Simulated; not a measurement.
## Run report: ZnH2Cl2, geometry relaxation

ZnH2Cl2, computed with RHF/def2-SVP.

The input holds or restrains some coordinates. It belongs to a series of runs on one base structure; here: pulled along the bonds that form and break, towards end B. Figures and captions count atoms from 1; the log counts them from 0 in places.

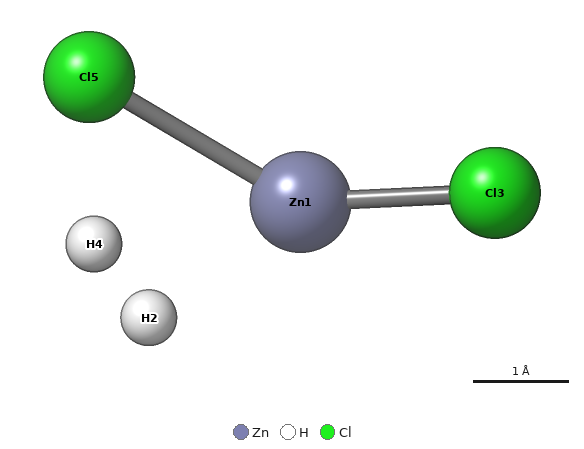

*The starting structure (ball-and-stick view, seen on its broad side; atoms are numbered from 1 in the order of the input). Sticks mark near contacts.*

Bond lengths as drawn: Cl–Zn 2.11 to 2.62 Å.

**Input file**
```yaml
crystal:
  periodic: [false, false, false]
  atoms:
    - { symbol: Zn, position_ang: [-0.0773, -0.8188, -0.2014] }
    - { symbol: H, position_ang: [0.5044, 0.4598, 1.2486] }
    - { symbol: Cl, position_ang: [0.6893, -2.3914, -1.3847] }
    - { symbol: H, position_ang: [-0.007, 1.1808, 0.8256] }
    - { symbol: Cl, position_ang: [-1.1094, 1.5696, -0.4881] }
basis:
  gaussian: { orbitals: def2-SVP }
hamiltonian:
  xc: hf
relax:
  f_tol: 0.15
  max_steps: 25
  restrain:
    - { distance: [0, 4], at: 2.24, k: 30.0 }
    - { distance: [3, 1], at: 0.62, k: 30.0 }
    - { distance: [0, 1], at: 2.83, k: 30.0 }
    - { distance: [3, 4], at: 2.63, k: 30.0 }
output:
  orbitals: {}
```

Run as:
```bash
dft run input.yaml --threads 1 --pin off --max-ram 2048MiB --backend cpu --events-out ev --progress --plain --runs-dir out
```

**Output**
```
The last accepted step is kept in [file] (removed where the run ends without a failure and the disk answers)
Engine: dft, aarch64-unknown-linux-gnu
Functional definition: HF
  exchange = exact_x
  correlation = 0
765 factors; integrals over basis functions are off by at most 2.5e-4 eV
mean field evaluation 1: about -73399.3632 eV, gradient 2.1e1 eV
mean field evaluation 2: about -73399.5161 eV, gradient 2.1e1 eV
mean field evaluation 4: about -73401.0298 eV, gradient 2.3e0 eV
mean field evaluation 8: about -73401.0499 eV, gradient 6.2e-4 eV
mean field -73401.04986353 eV, -2697.4388294663 hartree, gradient 4.8e-5 eV, S^2 0.000000; 0 other end points of the search recorded, 0 dependent functions left out
the calculation of the forces begins
reference -73401.04986353 eV, -2697.4388294663 hartree; 33, 33 occupied and 44, 44 virtual orbitals, 765 factors
relax step   1: F+E_penalty+E_count = -73401.04986353 eV  Δ(F+E_penalty+E_count) = +0.000e0 eV  max|allowed force component| = 2.619e0 eV/Å  E_restraint = 25.34528404 eV  max|allowed force component, restraints' pulls added| = 2.480e1 eV/Å  Δτ_max = 0.0000 Å  (36 SCF iters, accepted)
  distance Zn 0 - Cl 4 = 2.6176 Å
  distance H 3 - H 1 = 0.9799 Å
  distance Zn 0 - H 1 = 2.0188 Å
  distance H 3 - Cl 4 = 1.7585 Å
these checks for a lower state are left out or cut short: starts, cluster_reference, orbital_swaps, neighbouring_geometries, increment
765 factors; integrals over basis functions are off by at most 3.1e-4 eV
mean field evaluation 16: about -73401.7987 eV, gradient 1.5e-2 eV
mean field -73401.79868669 eV, -2697.4663482098 hartree, gradient 1.8e-5 eV, S^2 0.000000; 0 other end points of the search recorded, 0 dependent functions left out
the calculation of the forces begins
reference -73401.79868669 eV, -2697.4663482098 hartree; 33, 33 occupied and 44, 44 virtual orbitals, 765 factors
relax step   2: F+E_penalty+E_count = -73401.79868669 eV  Δ(F+E_penalty+E_count) = -7.488e-1 eV  max|allowed force component| = 3.140e0 eV/Å  E_restraint = 11.22287628 eV  max|allowed force component, restraints' pulls added| = 1.596e1 eV/Å  Δτ_max = 0.1915 Å  (36 SCF iters, accepted)
  distance Zn 0 - Cl 4 = 2.5454 Å
  distance H 3 - H 1 = 0.7728 Å
  distance Zn 0 - H 1 = 2.2834 Å
  distance H 3 - Cl 4 = 2.0531 Å
these checks for a lower state are left out or cut short: starts, cluster_reference, orbital_swaps, neighbouring_geometries, increment
765 factors; integrals over basis functions are off by at most 3.8e-4 eV
mean field -73402.29259434 eV, -2697.4844989812 hartree, gradient 9.9e-6 eV, S^2 0.000000; 0 other end points of the search recorded, 0 dependent functions left out
the calculation of the forces begins
reference -73402.29259434 eV, -2697.4844989812 hartree; 33, 33 occupied and 44, 44 virtual orbitals, 765 factors
relax step   3: F+E_penalty+E_count = -73402.29259434 eV  Δ(F+E_penalty+E_count) = -4.939e-1 eV  max|allowed force component| = 3.127e0 eV/Å  E_restraint = 2.56080941 eV  max|allowed force component, restraints' pulls added| = 8.479e0 eV/Å  Δτ_max = 0.1946 Å  (36 SCF iters, accepted)
  distance Zn 0 - Cl 4 = 2.3961 Å
  distance H 3 - H 1 = 0.6571 Å
  distance Zn 0 - H 1 = 2.5544 Å
  distance H 3 - Cl 4 = 2.3673 Å
these checks for a lower state are left out or cut short: starts, cluster_reference, orbital_swaps, neighbouring_geometries, increment
765 factors; integrals over basis functions are off by at most 4.2e-4 eV
mean field evaluation 32: about -73402.6594 eV, gradient 9.7e-1 eV
mean field -73402.66343178 eV, -2697.4981270057 hartree, gradient 9.3e-6 eV, S^2 0.000000; 0 other end points of the search recorded, 0 dependent functions left out
the calculation of the forces begins
reference -73402.66343178 eV, -2697.4981270057 hartree; 33, 33 occupied and 44, 44 virtual orbitals, 765 factors
relax step   4: F+E_penalty+E_count = -73402.66343178 eV  Δ(F+E_penalty+E_count) = -3.708e-1 eV  max|allowed force component| = 4.414e0 eV/Å  E_restraint = 0.01249384 eV  max|allowed force component, restraints' pulls added| = 4.098e0 eV/Å  Δτ_max = 0.1988 Å  (36 SCF iters, accepted)
  distance Zn 0 - Cl 4 = 2.2144 Å
  distance H 3 - H 1 = 0.6328 Å
  distance Zn 0 - H 1 = 2.8265 Å
  distance H 3 - Cl 4 = 2.6304 Å
these checks for a lower state are left out or cut short: starts, cluster_reference, orbital_swaps, neighbouring_geometries, increment
765 factors; integrals over basis functions are off by at most 4.1e-4 eV
mean field -73403.05006178 eV, -2697.5123353962 hartree, gradient 9.7e-6 eV, S^2 0.000000; 0 other end points of the search recorded, 0 dependent functions left out
the calculation of the forces begins
reference -73403.05006178 eV, -2697.5123353962 hartree; 33, 33 occupied and 44, 44 virtual orbitals, 765 factors
relax step   5: F+E_penalty+E_count = -73403.05006178 eV  Δ(F+E_penalty+E_count) = -3.866e-1 eV  max|allowed force component| = 1.492e0 eV/Å  E_restraint = 0.11614332 eV  max|allowed force component, restraints' pulls added| = 5.391e-1 eV/Å  Δτ_max = 0.2000 Å  (35 SCF iters, accepted)
  distance Zn 0 - Cl 4 = 2.2131 Å
  distance H 3 - H 1 = 0.7027 Å
  distance Zn 0 - H 1 = 2.8389 Å
  distance H 3 - Cl 4 = 2.6402 Å
these checks for a lower state are left out or cut short: starts, cluster_reference, orbital_swaps, neighbouring_geometries, increment
765 factors; integrals over basis functions are off by at most 4.2e-4 eV
mean field -73403.09081267 eV, -2697.5138329638 hartree, gradient 9.8e-6 eV, S^2 0.000000; 0 other end points of the search recorded, 0 dependent functions left out
the calculation of the forces begins
reference -73403.09081267 eV, -2697.5138329638 hartree; 33, 33 occupied and 44, 44 virtual orbitals, 765 factors
relax step   6: F+E_penalty+E_count = -73403.09081267 eV  Δ(F+E_penalty+E_count) = -4.075e-2 eV  max|allowed force component| = 1.558e0 eV/Å  E_restraint = 0.10721987 eV  max|allowed force component, restraints' pulls added| = 1.218e-1 eV/Å  Δτ_max = 0.1785 Å  (34 SCF iters, accepted)
  distance Zn 0 - Cl 4 = 2.2086 Å
  distance H 3 - H 1 = 0.6979 Å
  distance Zn 0 - H 1 = 2.8327 Å
  distance H 3 - Cl 4 = 2.6389 Å
765 factors; integrals over basis functions are off by at most 4.2e-4 eV
mean field evaluation 64: about -73403.0871 eV, gradient 6.4e-1 eV
```

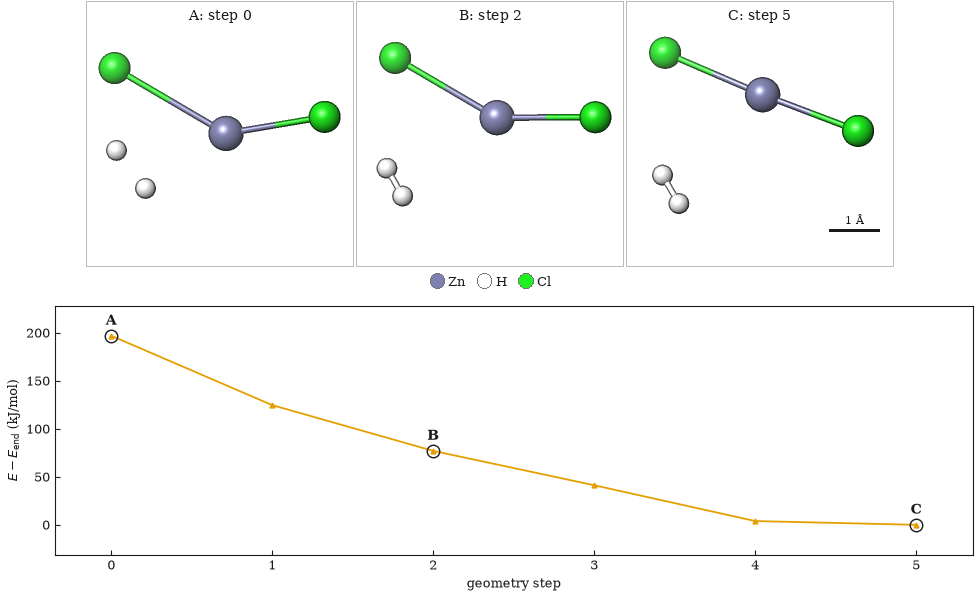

*Frames of the restrained relaxation (ball-and-stick view, seen at a tilt) above the curves, on which the letters mark them (the first geometry is step 0 here and step 1 in the log).*

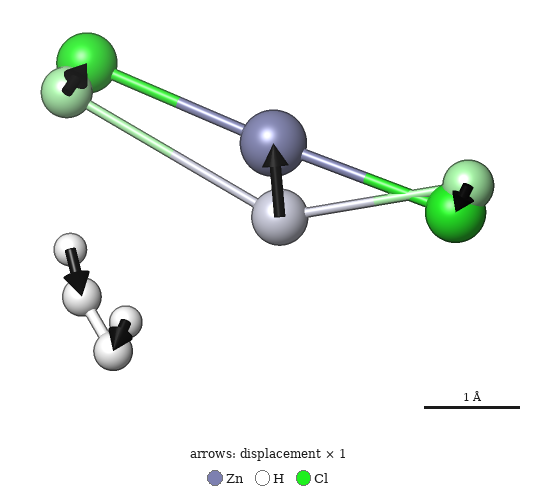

*Start (faint) and end (solid) with the displacements as black arrows, at true length (ball-and-stick view, seen at a tilt). The two geometries are laid on each other by the best rigid fit.*

Over 5 geometry steps the energy falls by 196.9 kJ/mol. The largest force component goes from 2.6 to 1.6 eV/Å. The largest move after the best rigid fit is that of Zn1, 0.78 Å. Largest moves by element: Zn 0.78 Å, H 0.53 Å, Cl 0.44 Å. Among the contacts that change: Zn1–Cl5 2.618 → 2.209 Å, H2–H4 0.980 → 0.698 Å, Zn1–Cl3 2.112 → 2.124 Å. New bonds form: H2–H4 (0.98 → 0.70 Å). Among the angles that change: Cl3–Zn1–Cl5 139.6° → 177.6°. (Atoms are counted from 1 in the order of the input.)

```
mean field -73403.09081267 eV, -2697.5138329638 hartree, gradient 9.8e-6 eV, S^2 0.000000; 1 other end points of the search recorded, 0 dependent functions left out
the calculation of the forces begins
reference -73403.09081267 eV, -2697.5138329638 hartree; 33, 33 occupied and 44, 44 virtual orbitals, 765 factors
Total energy: -73403.09081267 eV, -2697.5138329638 hartree
Atom 0 at    -0.327344    -0.532726    -0.869393 Å, force    -0.530413     0.903244     0.013974 eV/Å
Atom 1 at     0.749576     0.559725     1.512020 Å, force     1.558057    -1.347316     1.125411 eV/Å
Atom 2 at     0.727839    -2.366626    -1.052556 Å, force     0.046689    -0.091138     0.001478 eV/Å
Atom 3 at     0.289893     0.967052     1.180503 Å, force    -1.369093     1.310718    -0.900908 eV/Å
Atom 4 at    -1.439963     1.372575    -0.770574 Å, force     0.294760    -0.775507    -0.239954 eV/Å
Dipole moment:     0.034683    -0.048230     0.039161 e Å
```

**Trajectory as extended XYZ (Å, eV, eV/Å), 6 frames, from step=1 to step=6**
```
5
Properties=species:S:1:pos:R:3:forces:R:3 step=1 energy=-73401.04986
Zn   -0.0773   -0.8188   -0.2014   -0.4755   2.6188   0.1715
H     0.5044    0.4598    1.2486   -0.5802   0.9005  -0.3900
Cl    0.6893   -2.3914   -1.3847    0.0508  -0.3977  -0.0508
H    -0.0070    1.1808    0.8256    1.0009  -2.0423   0.6070
Cl   -1.1094    1.5696   -0.4881    0.0040  -1.0793  -0.3377
5
Properties=species:S:1:pos:R:3:forces:R:3 step=2 energy=-73401.79869
Zn   -0.1628   -0.8098   -0.3196   -1.2071   3.1395  -0.3928
H     0.5304    0.5885    1.3472    0.3018  -0.0078   0.3896
Cl    0.6902   -2.3981   -1.3887    0.2569  -0.6163  -0.0406
H     0.1119    1.1077    0.9567    0.5548  -0.5512   0.5613
Cl   -1.1697    1.5117   -0.5955    0.0937  -1.9643  -0.5174
5
Properties=species:S:1:pos:R:3:forces:R:3 step=3 energy=-73402.29259
Zn   -0.2767   -0.7689   -0.4654   -1.0000   2.5193  -0.6500
H     0.5871    0.6685    1.4614    2.8478  -3.1270   2.8338
Cl    0.6949   -2.4064   -1.3854    0.1341  -0.3720   0.1458
H     0.2281    1.0940    1.1122   -2.3850   2.9492  -2.2722
Cl   -1.2333    1.4128   -0.7227    0.4031  -1.9695  -0.0574
5
Properties=species:S:1:pos:R:3:forces:R:3 step=4 energy=-73402.66343
Zn   -0.3703   -0.7205   -0.6339   -0.2421   0.9182  -0.6110
H     0.6528    0.7133    1.5765    3.6269  -4.4139   3.3745
Cl    0.6860   -2.4277   -1.3828   -0.0917  -0.0022   0.2853
H     0.3120    1.1456    1.2645   -3.4028   4.3516  -3.0918
Cl   -1.2804    1.2892   -0.8243    0.1097  -0.8536   0.0430
5
Properties=species:S:1:pos:R:3:forces:R:3 step=5 energy=-73403.05006
Zn   -0.3346   -0.5957   -0.7485   -0.3991   0.7492  -0.2948
H     0.6290    0.6192    1.6294    0.8041  -1.2398   1.4921
Cl    0.7156   -2.4039   -1.2100   -0.0853   0.1075   0.1521
H     0.3966    1.0403    1.1171   -0.6102   1.2133  -1.2434
Cl   -1.4065    1.3401   -0.7880    0.2905  -0.8302  -0.1059
5
Properties=species:S:1:pos:R:3:forces:R:3 step=6 energy=-73403.09081
Zn   -0.3273   -0.5327   -0.8694   -0.5304   0.9032   0.0140
H     0.7496    0.5597    1.5120    1.5581  -1.3473   1.1254
Cl    0.7278   -2.3666   -1.0526    0.0467  -0.0911   0.0015
H     0.2899    0.9671    1.1805   -1.3691   1.3107  -0.9009
Cl   -1.4400    1.3726   -0.7706    0.2948  -0.7755  -0.2400
```

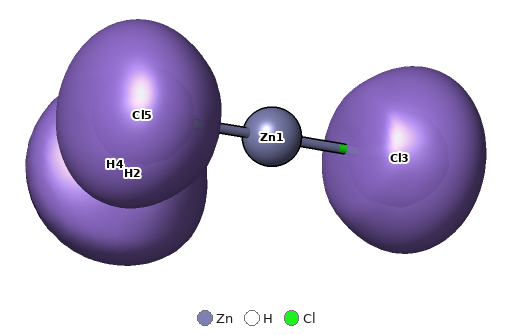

*Isosurface of the ELF at 0.75 (purple), seen from the side. Only the valence region is drawn (cores and ρ < 0.01 e/Å³ removed).*

Along the contacts the grid gives the following. Zn–Cl (2.12 Å): the ELF peaks at about 0.80 in the valence shell of Cl, 0.8 Å from its nucleus, and is about 0.45 at the midpoint.

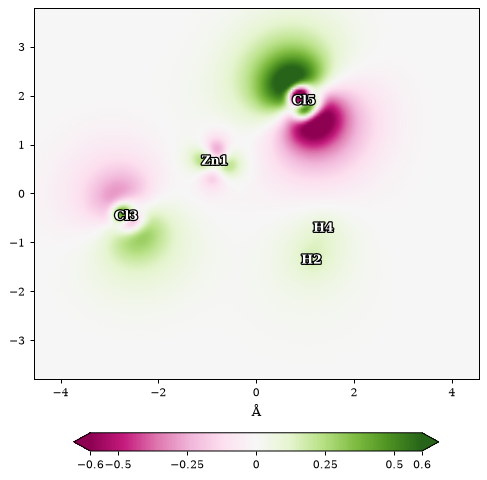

*One frontier orbital on the molecular plane (values in Å⁻³ᐟ²; the overall sign is arbitrary).*

The HOMO, at −11.94 eV.

**Summary**

| quantity | value |
| --- | --- |
| outcome | converged under the restraints of the input |
| total energy | −73403.0908 eV |
| mean-field energy | −73403.0908 eV |
| largest force (length of the vector) at the end, held atoms and coordinates included | 2.347 eV/Å |
| hardware | 1 thread of Arm Neoverse V1, 24 GiB of memory available, shared host |
| wall time | 8.8 s |
| peak memory | 0.16 GiB |
